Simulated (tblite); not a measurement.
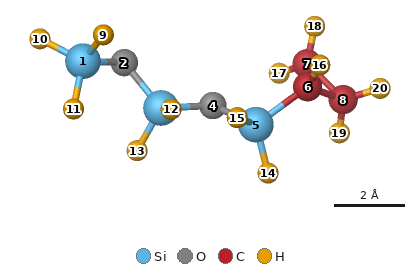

**Figure 1.** The starting structure (ball-and-stick view, seen at a tilt; atoms are numbered from 1 in the order of the input).

# Run report: C3H12O2Si3, geometry relaxation (part 1 of 2)

The run: geometry relaxation of C3H12O2Si3, SMILES [SiH3]O[SiH2]O[SiH2]C1CC1. Method and program: GFN2-xTB geometry optimisation, gas phase (tblite 0.8.0).

It belongs to a series of runs on one base structure; here: constitutional isomer.

Input file
```
{"job": {"kind": "relax", "xc": "GFN2-xTB", "basis": "xTB"}, "charge": 0, "multiplicity": 1}
Si     4.134000     0.758300    -0.217700
O      2.729800     0.665000     0.793300
Si     1.742000    -0.541600     0.069800
O      0.125300    -0.474400     0.630600
Si    -0.893800    -0.870700    -0.686900
C     -2.367100     0.253100    -0.588600
C     -2.595600     0.791800     0.817400
C     -3.574600    -0.150900     0.197400
H      3.800800     1.630000    -1.363900
H      5.277700     1.299400     0.496800
H      4.452600    -0.573700    -0.770000
H      1.734600    -0.443900    -1.393000
H      2.285600    -1.826600     0.544400
H     -1.329500    -2.256200    -0.612600
H     -0.100700    -0.580700    -1.909300
H     -2.526000     0.958100    -1.429100
H     -1.961800     0.422900     1.648200
H     -2.767400     1.870700     0.821800
H     -3.608100    -1.152500     0.698600
H     -4.563000     0.232500    -0.159900
```

The first line tells a small driver script what to run in tblite; the rest is the geometry in Å.

Hardware: 1 CPU thread, shared host.

Launched with:
```bash
OMP_NUM_THREADS=1 python <driver script> task.json out
```

Output
```
step      E/eV     max force
  0    -707.38536    3.071
  1    -707.77912    1.946
  2    -708.02754    1.488
  3    -708.09092    0.932
  4    -708.18613    0.664
  5    -708.22043    0.706
  6    -708.37174    0.621
  7    -708.40352    0.468
  8    -708.44961    0.462
  9    -708.49035    0.528
 10    -708.53934    0.521
 11    -708.59540    0.506
 12    -708.65497    0.511
 13    -708.70228    0.488
 14    -708.74081    0.385
 15    -708.77816    0.422
 16    -708.81815    0.463
 17    -708.85738    0.529
 18    -708.89518    0.472
 19    -708.93056    0.420
 20    -708.95618    0.353
 21    -708.97669    0.293
 22    -708.99129    0.449
 23    -709.00924    0.265
 24    -709.02253    0.199
 25    -709.03585    0.184
 26    -709.04274    0.196
 27    -709.05375    0.233
 28    -709.06292    0.214
 29    -709.06911    0.143
 30    -709.07139    0.102
 31    -709.07290    0.086
 32    -709.07484    0.131
 33    -709.07735    0.145
 34    -709.07988    0.123
 35    -709.08149    0.095
 36    -709.08279    0.090
 37    -709.08512    0.115
 38    -709.08860    0.161
 39    -709.09248    0.151
 40    -709.09545    0.103
 41    -709.09789    0.129
 42    -709.10047    0.142
 43    -709.10354    0.162
 44    -709.10654    0.143
 45    -709.10891    0.099
 46    -709.11075    0.102
 47    -709.11266    0.115
 48    -709.11476    0.139
 49    -709.11701    0.101
 50    -709.11866    0.084
 51    -709.12026    0.080
 52    -709.12174    0.087
 53    -709.12337    0.114
 54    -709.12543    0.141
 55    -709.12846    0.157
 56    -709.13218    0.168
 57    -709.13553    0.152
 58    -709.13766    0.139
 59    -709.13979    0.133
 60    -709.14220    0.119
 61    -709.14525    0.112
 62    -709.14764    0.115
 63    -709.14992    0.103
 64    -709.15235    0.140
 65    -709.15468    0.113
 66    -709.15631    0.116
 67    -709.15749    0.079
 68    -709.15828    0.059
 69    -709.15897    0.059
 70    -709.15973    0.059
 71    -709.16051    0.057
 72    -709.16129    0.063
 73    -709.16206    0.060
 74    -709.16267    0.061
 75    -709.16306    0.059
 76    -709.16332    0.038
 77    -709.16356    0.029
 78    -709.16381    0.042
 79    -709.16411    0.053
 80    -709.16447    0.050
 81    -709.16489    0.038
 82    -709.16535    0.045
 83    -709.16583    0.052
 84    -709.16633    0.057
 85    -709.16688    0.048
 86    -709.16754    0.061
 87    -709.16840    0.072
 88    -709.16946    0.078
 89    -709.17052    0.090
 90    -709.17154    0.066
 91    -709.17237    0.058
 92    -709.17308    0.065
 93    -709.17360    0.058
 94    -709.17415    0.053
 95    -709.17475    0.055
 96    -709.17532    0.072
 97    -709.17628    0.068
 98    -709.17759    0.084
 99    -709.17891    0.119
100    -709.17907    0.188
101    -709.18124    0.085
102    -709.18212    0.062
103    -709.18342    0.082
104    -709.18471    0.094
105    -709.18641    0.106
106    -709.18724    0.176
107    -709.19002    0.093
108    -709.19169    0.091
109    -709.19396    0.103
110    -709.19483    0.075
111    -709.19569    0.069
112    -709.19749    0.118
113    -709.19879    0.096
114    -709.20111    0.112
115    -709.20324    0.106
116    -709.20377    0.105
117    -709.20482    0.071
118    -709.20574    0.055
119    -709.20693    0.061
120    -709.20751    0.059
121    -709.20800    0.041
122    -709.20830    0.050
123    -709.20861    0.051
124    -709.20908    0.046
125    -709.20948    0.042
126    -709.20995    0.062
127    -709.21033    0.063
128    -709.21074    0.060
129    -709.21113    0.070
130    -709.21162    0.089
131    -709.21234    0.074
132    -709.21347    0.075
133    -709.21414    0.071
134    -709.21491    0.071
135    -709.21592    0.084
136    -709.21707    0.083
137    -709.21843    0.069
138    -709.21922    0.117
139    -709.22059    0.080
140    -709.22184    0.072
141    -709.22363    0.120
142    -709.22623    0.195
143    -709.22943    0.184
144    -709.22778    0.289
145    -709.23363    0.092
146    -709.23495    0.132
147    -709.23626    0.115
148    -709.23774    0.112
149    -709.24025    0.141
150    -709.24346    0.150
151    -709.24786    0.197
152    -709.24996    0.229
153    -709.23883    0.442
154    -709.25684    0.149
155    -709.25865    0.082
156    -709.26033    0.129
157    -709.26256    0.126
158    -709.26373    0.114
159    -709.26597    0.140
160    -709.26948    0.114
161    -709.26361    0.225
162    -709.27096    0.157
163    -709.27151    0.100
164    -709.27271    0.058
165    -709.27423    0.061
166    -709.27483    0.059
167    -709.27561    0.059
168    -709.27620    0.055
169    -709.27689    0.065
170    -709.27727    0.048
171    -709.27755    0.039
172    -709.27779    0.031
173    -709.27802    0.031
174    -709.27823    0.034
175    -709.27848    0.040
176    -709.27880    0.048
177    -709.27924    0.049
178    -709.27973    0.051
179    -709.28019    0.050
180    -709.28055    0.045
181    -709.28090    0.042
182    -709.28134    0.048
183    -709.28197    0.054
184    -709.28273    0.063
185    -709.28349    0.065
186    -709.28411    0.052
187    -709.28476    0.051
188    -709.28553    0.063
189    -709.28673    0.087
190    -709.28788    0.097
191    -709.28890    0.068
192    -709.28946    0.061
193    -709.28982    0.050
194    -709.29009    0.036
195    -709.29035    0.031
196    -709.29054    0.030
197    -709.29070    0.031
198    -709.29083    0.027
199    -709.29093    0.024
200    -709.29102    0.021
201    -709.29110    0.021
202    -709.29118    0.018
203    -709.29125    0.021
204    -709.29131    0.017
205    -709.29138    0.021
206    -709.29148    0.030
207    -709.29164    0.035
208    -709.29186    0.041
209    -709.29208    0.033
210    -709.29227    0.034
211    -709.29244    0.038
212    -709.29265    0.038
213    -709.29290    0.040
214    -709.29313    0.032
215    -709.29329    0.032
216    -709.29344    0.033
217    -709.29360    0.031
218    -709.29381    0.028
219    -709.29392    0.027
220    -709.29403    0.024
221    -709.29409    0.020
222    -709.29414    0.013
223    -709.29418    0.015
224    -709.29422    0.015
225    -709.29426    0.016
226    -709.29430    0.015
227    -709.29434    0.010
228    -709.29436    0.011
229    -709.29440    0.012
230    -709.29444    0.018
231    -709.29447    0.017
232    -709.29451    0.010
```

Trajectory as extended XYZ (Å, eV, eV/Å), 11 of the 233 frames kept, from step=0 to step=232
```
20
Properties=species:S:1:pos:R:3:forces:R:3 step=0 energy=-707.38536
Si    4.1340    0.7583   -0.2177   -1.0050   0.2500   0.5020
O     2.7298    0.6650    0.7933    0.4340  -1.6540  -2.5510
Si    1.7420   -0.5416    0.0698   -0.4520   0.9190   2.2850
O     0.1253   -0.4744    0.6306    1.4140  -0.5010  -2.5980
Si   -0.8938   -0.8707   -0.6869    0.6030   0.3480   0.6610
C    -2.3671    0.2531   -0.5886    0.2020   0.2170   0.1180
C    -2.5956    0.7918    0.8174    0.1600   0.5700  -0.2070
C    -3.5746   -0.1509    0.1974   -0.8440  -0.1760   0.4580
H     3.8008    1.6300   -1.3639   -0.0020  -0.1390   0.2940
H     5.2777    1.2994    0.4968   -0.2320  -0.0170   0.3120
H     4.4526   -0.5737   -0.7700    0.0300   0.2460   0.2350
H     1.7346   -0.4439   -1.3930    0.4110   0.1110   0.4140
H     2.2856   -1.8266    0.5444   -0.2240   0.2770  -0.1430
H    -1.3295   -2.2562   -0.6126    0.2540  -0.1580   0.1320
H    -0.1007   -0.5807   -1.9093   -0.8180  -0.2310   0.1020
H    -2.5260    0.9581   -1.4291   -0.0200  -0.4720   0.7330
H    -1.9618    0.4229    1.6482   -0.5110   0.3420  -0.7990
H    -2.7674    1.8707    0.8218   -0.2630  -0.4330   0.4040
H    -3.6081   -1.1525    0.6986   -0.0830   0.9570  -0.8560
H    -4.5630    0.2325   -0.1599    0.9460  -0.4580   0.5050
20
Properties=species:S:1:pos:R:3:forces:R:3 step=23 energy=-709.00924
Si    4.3153    0.9132   -0.1442    0.0960   0.1140   0.1090
O     2.8826    0.2863    0.2891    0.0640  -0.0030  -0.0690
Si    1.9028   -0.8750   -0.2394   -0.1080  -0.0320   0.0680
O     0.4053   -0.2640   -0.2054   -0.0680  -0.1880   0.0090
Si   -1.0076   -0.8382   -0.7826    0.1290  -0.1030  -0.2070
C    -2.3964    0.3698   -0.4345    0.1540   0.0190  -0.0020
C    -2.7207    0.9145    0.9260   -0.1370  -0.0170   0.0250
C    -3.6275   -0.0937    0.2866    0.0430   0.0800   0.2170
H     4.0581    1.8673   -1.2121    0.0040   0.1700  -0.0570
H     4.8214    1.5179    1.0927   -0.0760  -0.1110  -0.1490
H     5.1589   -0.1522   -0.6885    0.0310  -0.0160   0.1210
H     2.1973   -1.2562   -1.6063    0.0510  -0.0050  -0.1820
H     2.0796   -2.0000    0.6656   -0.1120   0.0010   0.0960
H    -1.1948   -2.1889   -0.2390   -0.0260   0.1210   0.1000
H    -0.9049   -0.9643   -2.2448    0.0410  -0.0010   0.0560
H    -2.5869    1.0759   -1.2332   -0.0120  -0.0080  -0.0860
H    -2.1269    0.6306    1.7875   -0.0870  -0.0410  -0.1970
H    -3.0517    1.9436    0.9500   -0.0280  -0.0210   0.1340
H    -3.6092   -1.0947    0.6966   -0.0960   0.0690  -0.0670
H    -4.5999    0.2187   -0.0766    0.1360  -0.0250   0.0810
20
Properties=species:S:1:pos:R:3:forces:R:3 step=46 energy=-709.11075
Si    4.3461    1.0180   -0.1269   -0.0510  -0.0380   0.0020
O     2.9307    0.2258   -0.1025    0.0120   0.0340  -0.0350
Si    1.9041   -0.9809   -0.3776   -0.0080  -0.0040   0.0590
O     0.4101   -0.3575   -0.4253    0.0070  -0.0040  -0.0600
Si   -1.0788   -0.8803   -0.8178    0.0180   0.0230  -0.0030
C    -2.3866    0.4185   -0.4537    0.0330   0.0180  -0.0140
C    -2.6499    0.8780    0.9541    0.0150   0.0010  -0.0380
C    -3.6162   -0.0375    0.2857    0.0210  -0.0460  -0.0730
H     4.2020    2.0787   -1.1241    0.0180  -0.0040   0.0480
H     4.5210    1.5085    1.2407    0.0040   0.0030  -0.0670
H     5.4085    0.0782   -0.5076   -0.0860   0.0400   0.0350
H     2.2103   -1.5914   -1.6634    0.0020  -0.0010  -0.0300
H     1.9767   -1.8888    0.7581    0.0250  -0.0190   0.0220
H    -1.3446   -2.0660   -0.0018    0.0420  -0.0720   0.0030
H    -1.0776   -1.2129   -2.2444   -0.0110  -0.0120   0.0060
H    -2.5635    1.1541   -1.2292   -0.0010   0.0400   0.0320
H    -2.0180    0.4895    1.7387   -0.0570  -0.0110   0.0140
H    -2.9538    1.9033    1.1058    0.0430   0.0250   0.0160
H    -3.6446   -1.0699    0.5942   -0.0550  -0.0310   0.0800
H    -4.5811    0.3432   -0.0158    0.0280   0.0580   0.0030
20
Properties=species:S:1:pos:R:3:forces:R:3 step=70 energy=-709.15973
Si    4.2026    1.1052   -0.1139    0.0370  -0.0080  -0.0340
O     2.8323    0.3290   -0.4934   -0.0110   0.0270   0.0410
Si    1.9189   -0.9967   -0.4713    0.0130  -0.0450  -0.0360
O     0.3945   -0.5006   -0.6531    0.0000  -0.0200   0.0110
Si   -1.1262   -1.0427   -0.8276    0.0100  -0.0090  -0.0190
C    -2.2856    0.3781   -0.4241   -0.0270  -0.0100  -0.0290
C    -2.5166    0.7900    1.0033   -0.0350   0.0010   0.0220
C    -3.6036    0.1047    0.2462   -0.0050  -0.0020   0.0090
H     4.2346    2.2518   -1.0168   -0.0150  -0.0130  -0.0010
H     4.1479    1.5013    1.2933   -0.0240  -0.0140  -0.0150
H     5.3081    0.1723   -0.3448   -0.0020   0.0340   0.0090
H     2.2884   -1.8228   -1.6149    0.0080   0.0160   0.0230
H     2.0470   -1.6561    0.8221    0.0030  -0.0040   0.0030
H    -1.3029   -2.1688    0.0945   -0.0110   0.0150  -0.0160
H    -1.2811   -1.4691   -2.2206   -0.0120  -0.0220   0.0170
H    -2.3076    1.1827   -1.1502    0.0110   0.0480   0.0290
H    -2.0098    0.2372    1.7795    0.0010   0.0100   0.0180
H    -2.6354    1.8407    1.2243    0.0320   0.0040   0.0050
H    -3.8480   -0.9151    0.5037    0.0160   0.0080  -0.0080
H    -4.4627    0.6897   -0.0492    0.0090  -0.0170  -0.0300
```

Time and hardware: the GFN2-xTB geometry optimisation behind this (20 atoms in its input) took 2.5 s of wall time on one thread of Intel Xeon Platinum 8488C, with a peak memory of 0.19 GiB. The machine was shared, so the time is rough.
